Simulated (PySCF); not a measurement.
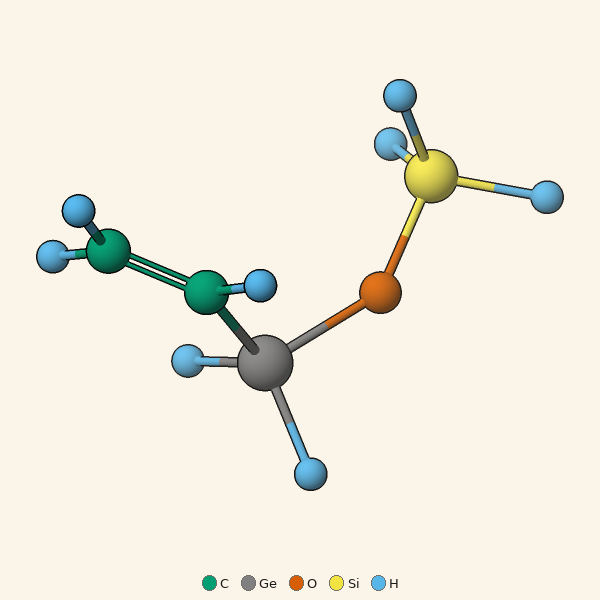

The picture shows a molecular structure as a ball-and-stick model. Double and triple bonds are drawn as two and three sticks.

The computed structure is the end point of a GFN2-xTB optimisation. No frequency run is at hand to confirm it as a minimum.

What does the picture show?

It has 13 atoms: 2 carbon, 8 hydrogen, 1 germanium, 1 oxygen and 1 silicon (C2H8GeOSi). SMILES: `C=[CH][GeH2][O][SiH3]`. Among its groups: alkene, Si–H bond, Si–O bond. This geometry has C1 symmetry. Coordination: 2 C trigonal planar; 1 Ge tetrahedral; 1 O bent; 1 Si tetrahedral.

The parts below concern this one geometry. Atoms keep their numbers from picture to picture.

**Geometry**

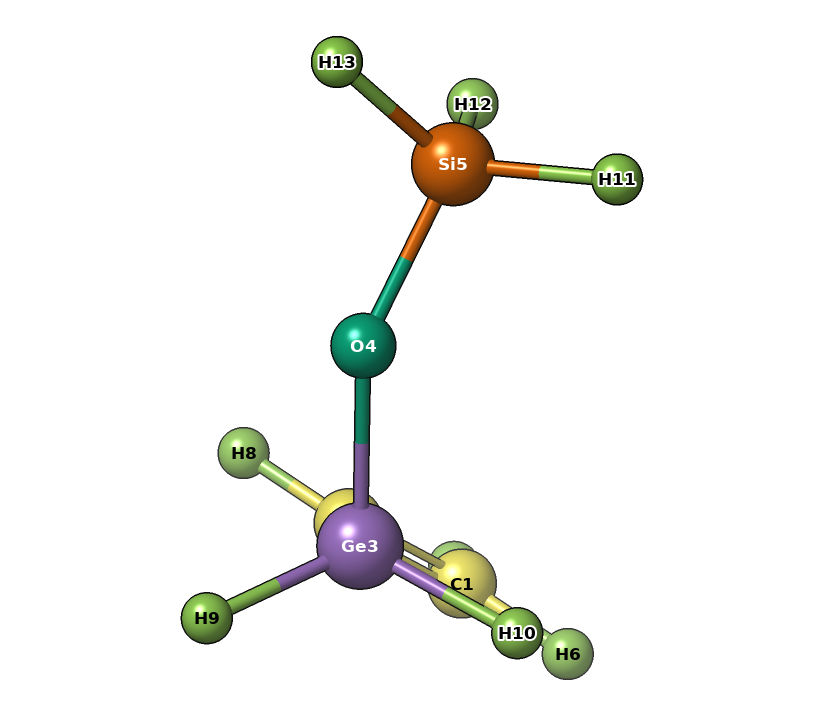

C2 lies behind Ge3. The molecule seen nearly along the Ge3–C2 bond, Ge3 in front. Depth is shown by fading: the farther an atom, the more it takes the colour of the background. No frequency run is at hand to confirm it as a minimum.

What is the torsion angle O4–Ge3–C2–C1? The sign is positive where the front bond must turn clockwise to cover the back bond.

121°, anticlinal.

**Electronic properties**

No frequency run is at hand to confirm it as a minimum. Properties computed with PBE0/def2-SVPD, gas phase (PySCF 2.14.0). Excitations: vertical, linear response.

Give the LUMO energy (Kohn–Sham orbital) at this level.

−0.75 eV.

Estimate the brightest of the 8 lowest singlets.

7.12 eV.

Estimate the lowest vertical singlet excitation.

6.09 eV.

Estimate the HOMO energy (Kohn–Sham orbital).

−8.17 eV.

**Dipole moment**

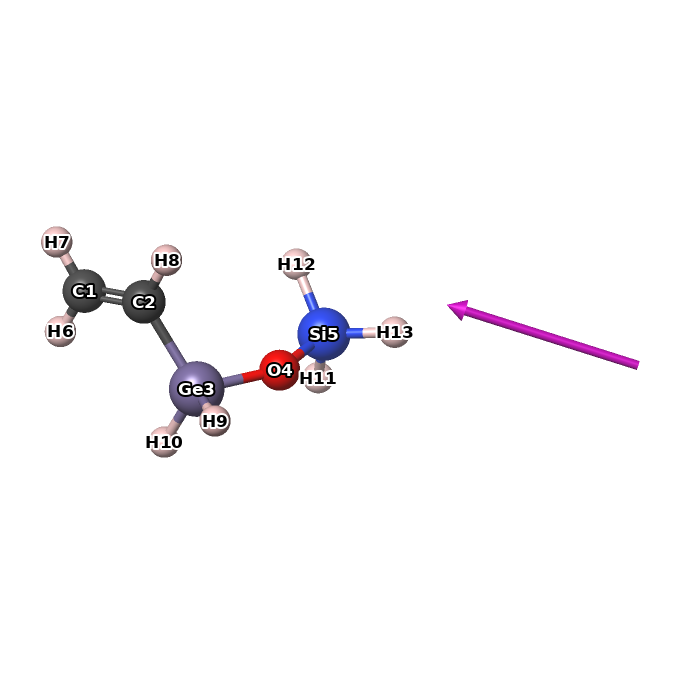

The arrow beside the molecule shows the direction of the dipole moment, from the negative to the positive end (its length means nothing). No frequency run is at hand to confirm it as a minimum. Properties computed with PBE0/def2-SVPD, gas phase (PySCF 2.14.0).

How large is the dipole moment?

1.69 D; it points from the side of H13 to the side of H7 (the outermost atoms at the two ends).

**Polarisability**

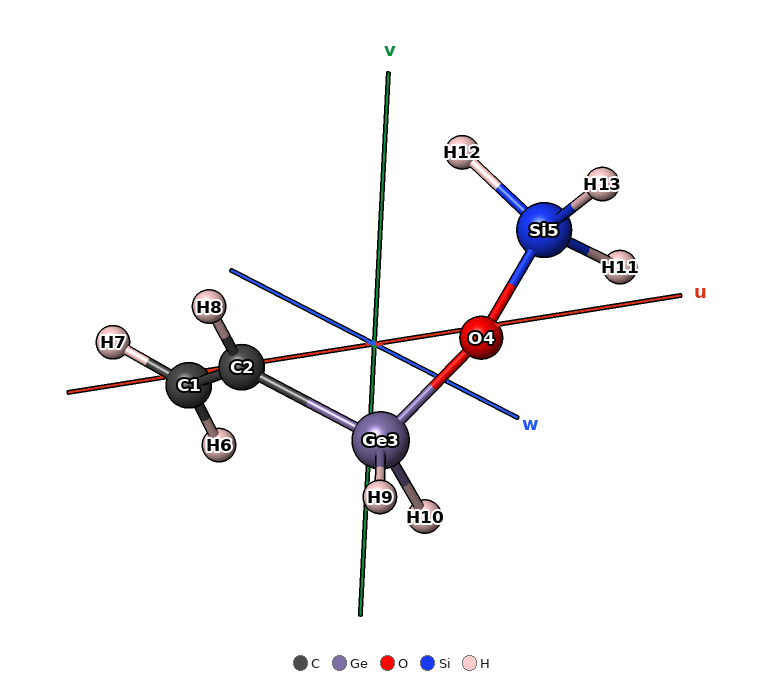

The lines u, v and w are the principal axes of the static dipole polarisability. No frequency run is at hand to confirm it as a minimum. Method: PBE0/def2-SVPD (PySCF 2.14.0).

Along which axis is the molecule most polarisable, and along which least?

Most along u, least along w.

Give the three principal values.

u 96.8, v 77.3, w 73.5 bohr³; mean 82.5, anisotropy 21.7 bohr³.

The geometry is semi-empirical. Around Ge, Si such bond lengths and angles can be off by a tenth of an ångström or more and by several degrees, and values that hang on the shape move with them.

The TDDFT PBE0/def2-SVPD run behind this (13 atoms in its input) took 25 s of wall time on one thread (processor not recorded).
